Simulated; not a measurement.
# Sc3SnMo: what a guessed cell relaxes into, part 2 of 3

Where does this trial cell of Sc3SnMo go when cell and atoms are let free?

DFT PBE, scalar-relativistic, plane waves, PAW. Earlier steps stand in the parts before.

## (3) A loose first relaxation

The input, input.yaml:

```yaml
crystal:
  lattice:
    - [4.77897488, 0.0, 0.0]
    - [0.0, 4.77897488, 0.0]
    - [0.0, 0.0, 4.77897488]
  atoms:
    - { symbol: Sc, position: [0.0, 0.5, 0.5] }
    - { symbol: Sc, position: [0.5, 0.0, 0.5] }
    - { symbol: Sc, position: [0.5, 0.5, 0.0] }
    - { symbol: Sn, position: [0.5, 0.5, 0.5] }
    - { symbol: Mo, position: [0.0, 0.0, 0.0] }
basis:
  ecutwfc: 420
kpoints:
  mp_grid: { grid: [4, 4, 4] }
hamiltonian:
  xc: pbe
scf:
  occupations: { method: gaussian, width: 0.1 }
  lower_state_search: "off"
output:
  forces: true
  stress: true
  eigenvalues: true
relax:
  adjacent_minimum: "off"
  f_tol: 0.04
  max_steps: 70
  cell: { stress_tol: 0.4 }
```

The run is started by

```
dft run input.yaml --threads 1 --pin off --max-ram 2048MiB --backend cpu --events-out ev --progress --plain --runs-dir out
```

The program printed:

```text
Warning: RAYON_NUM_THREADS=1 ignored (pool sized by the plan → 1); use --threads N
Engine: dft, aarch64-unknown-linux-gnu
Pseudopotentials: kind: paw
Pseudopotential: Sc, paw, valence charge 11, recommended cutoff 420 eV (normal), Sc.paw
Pseudopotential: Sn, paw, valence charge 14, recommended cutoff 420 eV (normal), Sn.paw
Pseudopotential: Mo, paw, valence charge 14, recommended cutoff 420 eV (normal), Mo.paw
Functional definition: PBE
  parameter kappa = 0.804
  parameter beta = 0.06672455060314922
  exchange = pbe_x(kappa = kappa, mu = beta*pi^2/3)
  correlation = pbe_c(beta = beta)
Crystal: 5 atoms, lattice volume = 109.145 Å³
Basis set: ecut = 420 eV, 2103 PW (Γ), exchange–correlation on 64×64×64 points (8 copies of the dense FFT grid, shifted against one another)
Bands: 37, of which v1, the nominal top of the filled ones, is band 31 counted from 1 (30 counted from 0)
Symmetry: 48 space group operations
Space group: Pm-3m (ITA 221), of the structure as read, at distance tolerance 4.8e-5 Å
k-points: 10 of 64
Non-local potential: Sc, projectors of the file, l = 0: 3, l = 1: 2, l = 2: 3, l = 3: 1
Non-local potential: Sn, projectors of the file, l = 0: 2, l = 1: 2, l = 2: 2, l = 3: 2
Non-local potential: Mo, projectors of the file, l = 0: 3, l = 1: 2, l = 2: 2, l = 3: 1
PAW form: soft (Blöchl's): semilocal exchange-correlation on the pseudo side does not see the compensation charge
PAW one-centre angular grid: Sc, 590 points (default); XC on 64 Gauss nodes
PAW one-centre angular grid: Sn, 590 points (default); XC on 64 Gauss nodes
PAW one-centre angular grid: Mo, 590 points (default); XC on 64 Gauss nodes
Initial density: superposition of atomic densities (neutral atoms: chi_scale 0, normalization atom), corrected by the library's trained network
Initial wavefunctions: pseudopotential atomic-orbital guess
Functional: x = pbe(κ = 0.804, μ = 0.2195149727645171), c = pbe(β = 0.06672455060314922)
SCF iter   1: F=—  HF=-17379.999445 eV  |F-HF|=—  |Δ(HF+E_count)|=         —  Δρ=5.34e-3  dr2=2.40e-2  ethr=1.77e-3  ⟨swp⟩=5.2  Hψ=1314  notcnv=0
preconditioner: auto → Kerker (q_TF=auto, 2.476 Å⁻¹)  [metal: Δε(μ)=0.050 eV  Ē_g=3.242 eV  σ=0.100 eV  W_gap=0.28  n_scr=26 (ndim 8)  ℏωp=15.5 eV  f_vac=0.000  D(μ)=11.20/eV (n_scr^D=146)]
SCF iter   2: F=—  HF=-17380.001051 eV  |F-HF|=—  |Δ(HF+E_count)|=   1.61e-3  Δρ=3.02e-3  dr2=6.02e-3  ethr=3.93e-5  ⟨swp⟩=2.0  Hψ=482  notcnv=0
SCF iter   3: F=—  HF=-17380.001150 eV  |F-HF|=—  |Δ(HF+E_count)|=   9.93e-5  Δρ=6.51e-4  dr2=6.03e-4  ethr=9.87e-6  ⟨swp⟩=1.9  Hψ=390  notcnv=0
SCF iter   4: F=—  HF=-17380.001138 eV  |F-HF|=—  |Δ(HF+E_count)|=   1.22e-5  Δρ=1.95e-4  dr2=6.13e-5  ethr=9.88e-7  ⟨swp⟩=2.0  Hψ=435  notcnv=0
SCF iter   5: F=—  HF=-17380.001256 eV  |F-HF|=—  |Δ(HF+E_count)|=   1.18e-4  Δρ=6.42e-5  dr2=4.98e-6  ethr=1.01e-7  ⟨swp⟩=2.0  Hψ=426  notcnv=0
SCF iter   6: F=—  HF=-17380.001254 eV  |F-HF|=—  |Δ(HF+E_count)|=   1.34e-6  Δρ=1.64e-5  dr2=3.46e-7  ethr=8.17e-9  ⟨swp⟩=2.0  Hψ=503  notcnv=0
SCF iter   7: F=-17380.001254 eV  HF=-17380.001254 eV  |F-HF|=1.99e-9  |Δ(HF+E_count)|=   1.21e-8  Δρ=2.95e-6  dr2=1.08e-8  ethr=1.64e-10  ⟨swp⟩=7.5  Hψ=1373  notcnv=0
SCF 1 converged in 7 iterations: F = -17380.001254 eV  dr2 = 1.08e-8
relax step   1: F+E_penalty+E_count = -17380.00125420 eV  Δ(F+E_penalty+E_count) = +0.000e0 eV  max|allowed force component| = 2.207e-28 eV/Å  Δτ_max = 0.0000 Å  P = +24.713 GPa  Ω = 109.145 Å³  (7 SCF iters, dr2 threshold 1.00e-7 eV, accepted)
Crystal: 5 atoms, lattice volume = 125.898 Å³
Basis set: ecut = 420 eV, 2517 PW (Γ), exchange–correlation on 64×64×64 points (8 copies of the dense FFT grid, shifted against one another)
Initial density: handed on by an earlier stage of this run
Initial wavefunctions: those handed on with the density
SCF iter   1: F=—  HF=-17382.596065 eV  |F-HF|=—  |Δ(HF+E_count)|=         —  Δρ=7.11e-2  dr2=2.01e1  ethr=3.10e-3  ⟨swp⟩=9.4  Hψ=1606  notcnv=0
preconditioner: auto → Kerker (q_TF=auto, 2.418 Å⁻¹)  [metal: Δε(μ)=0.057 eV  Ē_g=3.088 eV  σ=0.100 eV  W_gap=0.31  n_scr=26 (ndim 8)  ℏωp=14.4 eV  f_vac=0.000  D(μ)=9.79/eV (n_scr^D=92)]
SCF iter   2: F=—  HF=-17381.811428 eV  |F-HF|=—  |Δ(HF+E_count)|=   7.85e-1  Δρ=2.81e-2  dr2=3.44e0  ethr=3.10e-3  ⟨swp⟩=2.2  Hψ=516  notcnv=0  defer=9
SCF iter   3: F=—  HF=-17381.653259 eV  |F-HF|=—  |Δ(HF+E_count)|=   1.58e-1  Δρ=3.38e-3  dr2=3.11e-2  ethr=3.10e-3  ⟨swp⟩=2.0  Hψ=415  notcnv=0  defer=8
SCF iter   4: F=—  HF=-17381.652358 eV  |F-HF|=—  |Δ(HF+E_count)|=   9.01e-4  Δρ=1.22e-3  dr2=6.55e-3  ethr=5.09e-5  ⟨swp⟩=2.2  Hψ=546  notcnv=0  defer=5
SCF iter   5: F=—  HF=-17381.651540 eV  |F-HF|=—  |Δ(HF+E_count)|=   8.17e-4  Δρ=3.25e-4  dr2=2.26e-4  ethr=1.07e-5  ⟨swp⟩=1.9  Hψ=443  notcnv=0  defer=5
SCF iter   6: F=—  HF=-17381.652285 eV  |F-HF|=—  |Δ(HF+E_count)|=   7.45e-4  Δρ=1.18e-4  dr2=3.79e-5  ethr=3.70e-7  ⟨swp⟩=2.0  Hψ=452  notcnv=0  defer=5
SCF iter   7: F=—  HF=-17381.652284 eV  |F-HF|=—  |Δ(HF+E_count)|=   7.24e-7  Δρ=2.95e-5  dr2=1.08e-6  ethr=6.21e-8  ⟨swp⟩=2.0  Hψ=390  notcnv=0  defer=5
SCF iter   8: F=-17381.652284 eV  HF=-17381.652284 eV  |F-HF|=8.62e-8  |Δ(HF+E_count)|=   4.10e-8  Δρ=7.53e-6  dr2=1.20e-7  ethr=8.20e-10  ⟨swp⟩=8.5  Hψ=1539  notcnv=0
SCF 2 converged in 8 iterations: F = -17381.652284 eV  dr2 = 1.20e-7
relax step   2: F+E_penalty+E_count = -17381.65228425 eV  Δ(F+E_penalty+E_count) = -1.651e0 eV  max|allowed force component| = 3.687e-29 eV/Å  Δτ_max = 0.0000 Å  P = +8.592 GPa  Ω = 125.898 Å³  energy of the carried Pulay correction = -4.028e-3 eV  (8 SCF iters, dr2 threshold 5.00e-7 eV, accepted)
Crystal: 5 atoms, lattice volume = 137.084 Å³
Basis set: ecut = 420 eV, 2721 PW (Γ), exchange–correlation on 64×64×64 points (8 copies of the dense FFT grid, shifted against one another)
SCF iter   1: F=—  HF=-17382.342506 eV  |F-HF|=—  |Δ(HF+E_count)|=         —  Δρ=4.12e-2  dr2=7.59e0  ethr=3.10e-3  ⟨swp⟩=8.8  Hψ=1442  notcnv=0
preconditioner: auto → Kerker (q_TF=auto, 2.384 Å⁻¹)  [metal: Δε(μ)=0.054 eV  Ē_g=2.864 eV  σ=0.100 eV  W_gap=0.29  n_scr=26 (ndim 8)  ℏωp=13.8 eV  f_vac=0.000  D(μ)=11.80/eV (n_scr^D=146)]
SCF iter   2: F=—  HF=-17382.060764 eV  |F-HF|=—  |Δ(HF+E_count)|=   2.82e-1  Δρ=1.68e-2  dr2=1.35e0  ethr=3.10e-3  ⟨swp⟩=1.1  Hψ=451  notcnv=0  defer=1
SCF iter   3: F=—  HF=-17382.007795 eV  |F-HF|=—  |Δ(HF+E_count)|=   5.30e-2  Δρ=2.20e-3  dr2=8.95e-3  ethr=2.21e-3  ⟨swp⟩=2.0  Hψ=389  notcnv=0  defer=1
SCF iter   4: F=—  HF=-17382.009096 eV  |F-HF|=—  |Δ(HF+E_count)|=   1.30e-3  Δρ=1.09e-3  dr2=5.07e-3  ethr=1.47e-5  ⟨swp⟩=2.0  Hψ=469  notcnv=0  defer=6
SCF iter   5: F=—  HF=-17382.008801 eV  |F-HF|=—  |Δ(HF+E_count)|=   2.95e-4  Δρ=4.34e-4  dr2=7.85e-4  ethr=8.31e-6  ⟨swp⟩=1.0  Hψ=364  notcnv=0  defer=6
SCF iter   6: F=—  HF=-17382.008756 eV  |F-HF|=—  |Δ(HF+E_count)|=   4.49e-5  Δρ=9.24e-5  dr2=1.32e-5  ethr=1.29e-6  ⟨swp⟩=1.9  Hψ=392  notcnv=0  defer=6
SCF iter   7: F=—  HF=-17382.009722 eV  |F-HF|=—  |Δ(HF+E_count)|=   9.66e-4  Δρ=2.97e-5  dr2=1.92e-6  ethr=2.16e-8  ⟨swp⟩=2.0  Hψ=506  notcnv=0  defer=6
SCF iter   8: F=-17382.009722 eV  HF=-17382.009722 eV  |F-HF|=1.81e-7  |Δ(HF+E_count)|=   3.68e-8  Δρ=1.04e-5  dr2=2.67e-7  ethr=8.20e-10  ⟨swp⟩=9.5  Hψ=1534  notcnv=0
SCF 3 converged in 8 iterations: F = -17382.009722 eV  dr2 = 2.67e-7
relax step   3: F+E_penalty+E_count = -17382.00972221 eV  Δ(F+E_penalty+E_count) = -3.574e-1 eV  max|allowed force component| = 1.930e-29 eV/Å  Δτ_max = 0.0000 Å  P = +2.134 GPa  Ω = 137.084 Å³  energy of the carried Pulay correction = -6.415e-3 eV  (8 SCF iters, dr2 threshold 5.00e-7 eV, accepted)
Crystal: 5 atoms, lattice volume = 141.227 Å³
Basis set: ecut = 420 eV, 2777 PW (Γ), exchange–correlation on 64×64×64 points (8 copies of the dense FFT grid, shifted against one another)
iter 1 solved again at ethr=1.67e-3 eV; its pass at ethr=3.10e-3 eV (dr2=1.02e0 eV) is discarded
SCF iter   1: F=—  HF=-17382.079297 eV  |F-HF|=—  |Δ(HF+E_count)|=         —  Δρ=1.49e-2  dr2=1.02e0  ethr=1.67e-3  ⟨swp⟩=1.1  Hψ=1841  notcnv=0
preconditioner: auto → Kerker (q_TF=auto, 2.372 Å⁻¹)  [metal: Δε(μ)=0.003 eV  Ē_g=2.799 eV  σ=0.100 eV  W_gap=0.01  n_scr=26 (ndim 8)  ℏωp=13.6 eV  f_vac=0.000  D(μ)=12.95/eV (n_scr^D=170)]
SCF iter   2: F=—  HF=-17382.044736 eV  |F-HF|=—  |Δ(HF+E_count)|=   3.46e-2  Δρ=5.86e-3  dr2=1.70e-1  ethr=1.67e-3  ⟨swp⟩=1.0  Hψ=370  notcnv=0
SCF iter   3: F=—  HF=-17382.038552 eV  |F-HF|=—  |Δ(HF+E_count)|=   6.18e-3  Δρ=5.89e-4  dr2=8.00e-4  ethr=2.78e-4  ⟨swp⟩=1.7  Hψ=386  notcnv=0
SCF iter   4: F=—  HF=-17382.038859 eV  |F-HF|=—  |Δ(HF+E_count)|=   3.07e-4  Δρ=1.24e-4  dr2=5.32e-5  ethr=1.31e-6  ⟨swp⟩=2.1  Hψ=474  notcnv=0
SCF iter   5: F=—  HF=-17382.039823 eV  |F-HF|=—  |Δ(HF+E_count)|=   9.64e-4  Δρ=4.27e-5  dr2=4.32e-6  ethr=8.73e-8  ⟨swp⟩=2.0  Hψ=460  notcnv=0
SCF iter   6: F=—  HF=-17382.039823 eV  |F-HF|=—  |Δ(HF+E_count)|=   2.81e-7  Δρ=1.90e-5  dr2=1.16e-6  ethr=8.20e-10  ⟨swp⟩=8.9  Hψ=1656  notcnv=0
SCF iter   7: F=-17382.039823 eV  HF=-17382.039823 eV  |F-HF|=1.70e-8  |Δ(HF+E_count)|=   6.37e-8  Δρ=4.95e-6  dr2=4.51e-8  ethr=8.20e-10  ⟨swp⟩=5.1  Hψ=1286  notcnv=0
SCF 4 converged in 7 iterations: F = -17382.039823 eV  dr2 = 4.51e-8
relax step   4: F+E_penalty+E_count = -17382.03982272 eV  Δ(F+E_penalty+E_count) = -3.010e-2 eV  max|allowed force component| = 4.107e-29 eV/Å  Δτ_max = 0.0000 Å  P = +0.301 GPa  Ω = 141.227 Å³  energy of the carried Pulay correction = -7.246e-3 eV  (7 SCF iters, dr2 threshold 5.00e-7 eV, accepted)
Basis set: ecut = 420 eV, 2777 PW (Γ), exchange–correlation on 72×72×72 points (8 copies of the dense FFT grid, shifted against one another)
Initial wavefunctions: pseudopotential atomic-orbital guess (no wavefunctions were taken with the density)
iter 1 solved again at ethr=4.28e-6 eV; its pass at ethr=3.10e-3 eV (dr2=2.61e-3 eV) is discarded
SCF iter   1: F=—  HF=-17382.047375 eV  |F-HF|=—  |Δ(HF+E_count)|=         —  Δρ=3.13e-4  dr2=1.28e-5  ethr=4.28e-6  ⟨swp⟩=2.9  Hψ=2123  notcnv=0
eigensolver tolerance schedule: the retry pair's looser diagonalisation over-reported the residual by 203.20 of it (diagonalisation noise at 0.39 of the residual, at the tolerance the schedule requests for it); recorded, not acted on — ethr = c·dr2/N_el stays at c = 1.0e-1
preconditioner: auto → Kerker (q_TF=auto, 2.372 Å⁻¹)  [metal: Δε(μ)=0.016 eV  Ē_g=2.786 eV  σ=0.100 eV  W_gap=0.09  n_scr=26 (ndim 8)  ℏωp=13.6 eV  f_vac=0.000  D(μ)=13.52/eV (n_scr^D=170)]
SCF iter   2: F=—  HF=-17382.047534 eV  |F-HF|=—  |Δ(HF+E_count)|=   1.59e-4  Δρ=1.63e-4  dr2=3.62e-6  ethr=2.10e-8  ⟨swp⟩=2.0  Hψ=641  notcnv=0
SCF iter   3: F=—  HF=-17382.047639 eV  |F-HF|=—  |Δ(HF+E_count)|=   1.06e-4  Δρ=2.34e-5  dr2=1.26e-7  ethr=5.94e-9  ⟨swp⟩=2.4  Hψ=552  notcnv=0
SCF iter   4: F=—  HF=-17382.047641 eV  |F-HF|=—  |Δ(HF+E_count)|=   1.52e-6  Δρ=1.63e-6  dr2=5.98e-9  ethr=2.06e-10  ⟨swp⟩=2.2  Hψ=552  notcnv=0
iter 5 did not close the SCF: its close was put off for the readings that it lacked (scf_convergence_deferred on its scf_iter line)
SCF iter   5: F=-17382.047641 eV  HF=-17382.047641 eV  |F-HF|=1.31e-10  |Δ(HF+E_count)|=   2.14e-9  Δρ=4.10e-7  dr2=2.32e-10  ethr=9.80e-12  ⟨swp⟩=2.0  Hψ=499  notcnv=0
SCF iter   6: F=-17382.047641 eV  HF=-17382.047641 eV  |F-HF|=7.28e-12  |Δ(HF+E_count)|=  2.91e-11  Δρ=1.05e-7  dr2=1.81e-11  ethr=1.00e-12  ⟨swp⟩=2.4  Hψ=1223  notcnv=0
SCF 5 converged in 6 iterations: F = -17382.047641 eV  dr2 = 1.81e-11
relax step   5: F+E_penalty+E_count = -17382.04764097 eV  Δ(F+E_penalty+E_count) = -7.818e-3 eV  max|allowed force component| = 2.535e-29 eV/Å  Δτ_max = 0.0000 Å  P = +0.358 GPa  Ω = 141.227 Å³  stress off target by 3.58e-1 GPa  SCF on the basis re-selected at this cell (its energy is not comparable with the rows above)  (6 SCF iters)
basis re-selected at this cell: Δ(F+E_penalty+E_count) = -7.818e-3 eV, ΔP = +0.058 GPa vs the last step (what re-selecting the basis moved, of the pressure what is left beyond the Pulay correction that the steps carried, after the strain that the cell walked since its last selection, with what the two solves' SCF thresholds leave and, on support functions, any second-order correction that the steps lacked; it is no measure of the basis error at this ecutwfc). The dense FFT grid was sized anew with the basis: this SCF ran on 36×36×36 points, the steps before it on 32×32×32, so part of this shift can come from that change (see relax.cell in the input reference). This SCF's stress stands 3.58e-1 GPa from its target on what of the cell is left free (relax.cell.stress_tol is 4.00e-1 GPa) and its largest allowed force component is 2.53e-29 eV/Å (relax.f_tol is 4.00e-2 eV/Å): within both
SCF converged after 6 iterations
Free energy (F): -17382.047641 eV
Harris-Foulkes:  -17382.047641 eV  (|F-HF|=7.28e-12)
Internal energy: -17381.980071 eV  (E = F + TS)
E sigma→0 (E₀):  -17382.013856 eV
Entropy (-TS):   -0.067570 eV (-13.514 meV/atom)
Fermi energy:    8.451315 eV
--- Per-component energies (eV) ---
  E_band       = -872.364365
  E_kinetic    = 1405.030612
  E_local      = -5360.794020  (includes V_loc(G=0)·N_el)
  E_nonlocal   = 362.767408
  E_hartree    = 2137.027799
  E_xc         = -873.783381
  E_vxc        = -705.397037  (∫ρ·V_xc dr)
  E_paw        = -10204.550481  (= ΣΔE_a)
  E_vpaw       = -848.026959  (= ΣTr[D̂ρ^β])
  E_aug_tail   = 0.000065  (compensation charges beyond the density's cutoff)
  E_ewald      = -4847.678075
  E_smearing   = -0.067570  (= −TS)
  E_closure    = 0.000000  (closes the sum)
  Σ components = -17382.047641   (vs F -17382.047641, Δ=0.00e0)
--- Forces (eV/Å), atoms counted from 1 ---
  atom   1  Sc     0.00000000     0.00000000     0.00000000
  atom   2  Sc    -0.00000000    -0.00000000     0.00000000
  atom   3  Sc    -0.00000000     0.00000000    -0.00000000
  atom   4  Sn    -0.00000000     0.00000000     0.00000000
  atom   5  Mo    -0.00000000     0.00000000    -0.00000000
  max |Σ_I F_I| component: 1.02e-28 eV/Å
--- Stress (GPa, compression-positive) ---
        0.358213       0.000000       0.000000
        0.000000       0.358213       0.000000
        0.000000       0.000000       0.358213
  P = ⅓ Tr σ = 0.3582 GPa (3.582 kbar)
--- Band table (eV; the first three rows and the last of 10) ---
  k-point 0: bands = ["-52.2676", "-41.4065", "-41.3936", "-41.3936", "-26.2971", "-26.2971", "-26.2971", "-20.0815", "-20.0815", "-20.0815", "-20.0201", "-20.0201", "-20.0201", "-19.9941", "-19.9941", "-19.9941", "-12.5435", "-12.5435", "-12.4050", "-12.4050", "-12.4050", "-0.0806", "5.5432", "7.2973", "7.2973", "7.5219", "7.5219", "7.5219", "7.7514", "7.7514", "7.7514", "9.1937", "9.1937", "9.1937", "10.0870", "10.0870", "10.6302"]
  k-point 1: bands = ["-52.2676", "-41.4047", "-41.3949", "-41.3936", "-26.2972", "-26.2971", "-26.2971", "-20.0832", "-20.0751", "-20.0751", "-20.0227", "-20.0227", "-20.0205", "-20.0142", "-19.9988", "-19.9988", "-12.5435", "-12.5013", "-12.4050", "-12.4014", "-12.4014", "0.1552", "5.3652", "6.7522", "7.1006", "7.1006", "7.4891", "7.7885", "7.9026", "8.2333", "8.2333", "8.9806", "9.1518", "9.1518", "9.6945", "10.0858", "10.1703"]
  k-point 2: bands = ["-52.2676", "-41.4022", "-41.3970", "-41.3936", "-26.2973", "-26.2970", "-26.2970", "-20.0858", "-20.0668", "-20.0668", "-20.0333", "-20.0277", "-20.0277", "-20.0208", "-20.0030", "-20.0030", "-12.5434", "-12.4594", "-12.4049", "-12.3978", "-12.3978", "0.4433", "4.7809", "6.8909", "6.8909", "7.3796", "7.5189", "7.7204", "8.1548", "8.6624", "8.6624", "8.6665", "8.8212", "8.9077", "8.9077", "9.8690", "10.3470"]
  k-point 9: bands = ["-52.2676", "-41.3970", "-41.3970", "-41.3970", "-26.2974", "-26.2974", "-26.2974", "-20.1512", "-20.0627", "-20.0627", "-20.0627", "-20.0528", "-20.0528", "-19.9937", "-19.9937", "-19.9937", "-12.4149", "-12.4149", "-12.3907", "-12.3907", "-12.3907", "1.5908", "5.0931", "5.0931", "5.0931", "7.1100", "8.1530", "8.1530", "8.1530", "8.5888", "8.5888", "8.5888", "8.6660", "8.6660", "9.6266", "9.6266", "9.6266"]
--- Relaxed structure (4 steps of the walk, 4 accepted, 1 SCFs on fresh bases) ---
  F+E_penalty+E_count = -17382.04764097 eV   max|allowed force component| = 2.535e-29 eV/Å   (the final SCF, on the basis selected at the relaxed cell)
  cell:  # Å, volume = 141.2274 Å³
    - [5.207624246379849, 3.763588099656723e-33, -1.79753461476142e-33]
    - [3.763588099656723e-33, 5.20762424637985, -7.703719777548943e-34]
    - [-1.79753461476142e-33, -5.135813185032629e-34, 5.20762424637985]
  atoms:
    - { symbol: Sc, position: [5.453942020748387e-34, 0.49999999999999994, 0.49999999999999994] }
    - { symbol: Sc, position: [0.5, 2.471737270478945e-34, 0.49999999999999994] }
    - { symbol: Sc, position: [0.5, 0.49999999999999994, 8.328679933129126e-35] }
    - { symbol: Sn, position: [0.5, 0.49999999999999994, 0.49999999999999994] }
    - { symbol: Mo, position: [6.125609757280256e-34, 5.373341892431384e-36, -1.0746683784696343e-35] }
```

It took 15 s on 1 thread of Arm Neoverse V1, shared host; peak memory 0.42 GiB.

Step by step:

| step | energy from step 1 (eV/cell) | largest force component (eV/Å) | pressure (GPa) | volume (Å³) |
| --- | --- | --- | --- | --- |
| 1 | 0.0000 | 0.0000 | 24.71 | 109.15 |
| 2 | -1.6510 | 0.0000 | 8.59 | 125.90 |
| 3 | -2.0085 | 0.0000 | 2.13 | 137.08 |
| 4 | -2.0386 | 0.0000 | 0.30 | 141.23 |
| 5 | -2.0464 | 0.0000 | 0.36 | 141.23 |

Step 1 is the start. Step 5 repeats the geometry before it on a plane-wave basis chosen anew for that cell, so its energy need not be comparable with the rows above.

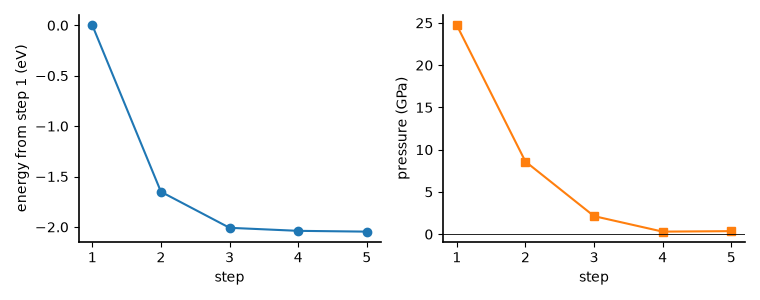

Energy and pressure along the relaxation.

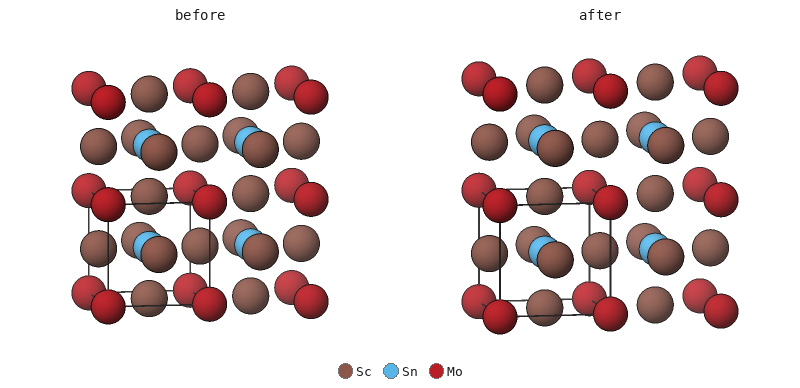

Before and after, at one scale.

|  | before | after | change |
| --- | --- | --- | --- |
| a (Å) | 4.779 | 5.208 | +9.0 % |
| b (Å) | 4.779 | 5.208 | +9.0 % |
| c (Å) | 4.779 | 5.208 | +9.0 % |
| volume (Å³/atom) | 21.83 | 28.25 | +29.4 % |
| shortest distance (Å) | 2.389 | 2.604 | +9.0 % |
| space group (0.01 Å) | Pm-3m | Pm-3m | same |

Forces and stress were held to the start's 48 operations: a distortion of lower symmetry was not tested.

## (4) Spin check on a coarse mesh

The input, input.yaml:

```yaml
crystal:
  lattice:
    - [5.2076242464, 0.0, 0.0]
    - [0.0, 5.2076242464, 0.0]
    - [0.0, 0.0, 5.2076242464]
  atoms:
    - { symbol: Sc, position: [0.0, 0.5, 0.5], spin: 1.0 }
    - { symbol: Sc, position: [0.5, 0.0, 0.5], spin: 1.0 }
    - { symbol: Sc, position: [0.5, 0.5, 0.0], spin: 1.0 }
    - { symbol: Sn, position: [0.5, 0.5, 0.5] }
    - { symbol: Mo, position: [0.0, 0.0, 0.0], spin: 1.0 }
basis:
  ecutwfc: 420
kpoints:
  mp_grid: { grid: [4, 4, 4] }
hamiltonian:
  xc: pbe
scf:
  occupations: { method: gaussian, width: 0.1 }
  lower_state_search: "off"
output:
  forces: true
  stress: true
  eigenvalues: true
  populations: true
magnetization:
  spin_polarized: true
```

The run is started by

```
dft run input.yaml --threads 1 --pin off --max-ram 2048MiB --backend cpu --events-out ev --progress --plain --runs-dir out
```

The program printed, shortened:

```text
[...]
SCF converged after 26 iterations
an eigenvalue changed by more than its tolerance at an iteration that met the thresholds in force, so the SCF went on 1 time: the last check found none over its tolerance
Magnetization: 3.2785 μB (32.1392 up, 28.8608 down)
Absolute magnetization: 4.4337 μB (∫|ρ↑−ρ↓|, with the PAW one-centre terms)
[...]
        0.000000       2.949653       0.000000
        0.000000       0.000000       2.949653
  P = ⅓ Tr σ = 2.9497 GPa (29.497 kbar)
--- Band table (eV; the first three rows and the last of 20) ---
[...]
--- Löwdin populations: 5 sites ---
  site symbol       q [e]    m [muB]
     0     Sc     10.4789    -0.1753
     1     Sc     10.4789    -0.1753
     2     Sc     10.4789    -0.1753
     3     Sn     14.8553     0.0527
     4     Mo     14.0969     3.8095
  spilling = 0.010018 (of n_electrons = 61.000000)
```

It took 22 s on 1 thread of Arm Neoverse V1, shared host; peak memory 0.46 GiB.

Site by site:

| atom | moment in the atom's sphere (μB) | Löwdin electrons |
| --- | --- | --- |
| Sc1 | -0.08 | 10.48 |
| Sc2 | -0.08 | 10.48 |
| Sc3 | -0.08 | 10.48 |
| Sn4 | 0.03 | 14.86 |
| Mo5 | 3.42 | 14.10 |

The Löwdin counts miss 0.61 of the 61 electrons, which the atomic orbitals do not span, so they are no charges.

The same cell is solved with trial moments on Mo and Sc. The largest site moment that stays is 3.42 μB and the cell's total 3.28 μB. The workflow keeps spin only above 0.25 μB on a site, so spin is kept from here on.

(Part 2 of 3 ends here.)
